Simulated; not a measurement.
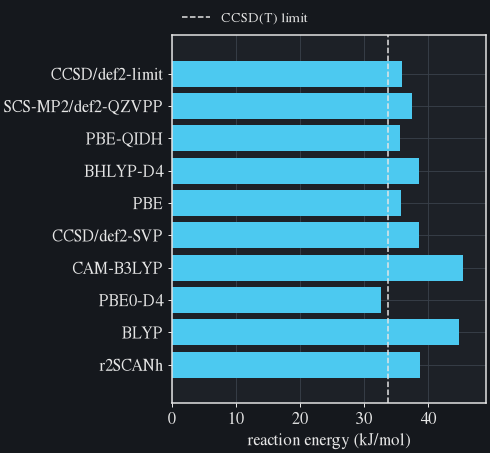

Electronic reaction energy of CH₇ClSi₂ ([SiH3]C[SiH2]Cl) + H₂Se ([SeH2]) → CH₈SeSi₂ ([SiH3]C[SiH2][SeH]) + HCl (Cl) (SMILES in brackets) at several levels (functionals in def2-TZVPP unless a basis is named), isolated molecules at PBE0-D4 triple-zeta geometries, minima by their frequencies, no zero-point or thermal terms. The line is frozen-core CCSD(T) at the basis limit (MP2 extrapolated from triple and quadruple zeta, plus CCSD(T) less MP2 in a smaller set). PBE-QIDH holds a correlation term that converges slowly with the basis, so part of the distance to the limit is basis error. No dispersion term is added to PBE-QIDH, PBE, CAM-B3LYP, BLYP and r2SCANh. The distance of SCS-MP2/def2-QZVPP and CCSD/def2-SVP to the limit includes basis error.

**Which level comes closest to the line (CCSD(T) limit), and which misses most?**

Closest PBE0-D4 (32.6 kJ/mol), against 33.8 kJ/mol; farthest CAM-B3LYP (45.5 kJ/mol).

**Give the values.**

| level | kJ/mol | less CCSD(T) limit |
| --- | --- | --- |
| CCSD/def2-limit | 35.9 | 2.1 |
| SCS-MP2/def2-QZVPP | 37.5 | 3.7 |
| PBE-QIDH | 35.6 | 1.8 |
| BHLYP-D4 | 38.6 | 4.8 |
| PBE | 35.8 | 2.0 |
| CCSD/def2-SVP | 38.6 | 4.8 |
| CAM-B3LYP | 45.5 | 11.7 |
| PBE0-D4 | 32.6 | −1.2 |
| BLYP | 44.8 | 11.0 |
| r2SCANh | 38.7 | 4.9 |
| CCSD(T) limit | 33.8 | 0.0 |

Caveats: no scalar relativity up to krypton; outer-core shells are correlated without core-valence functions, which makes the correlated values less sure; one conformer of each flexible molecule.
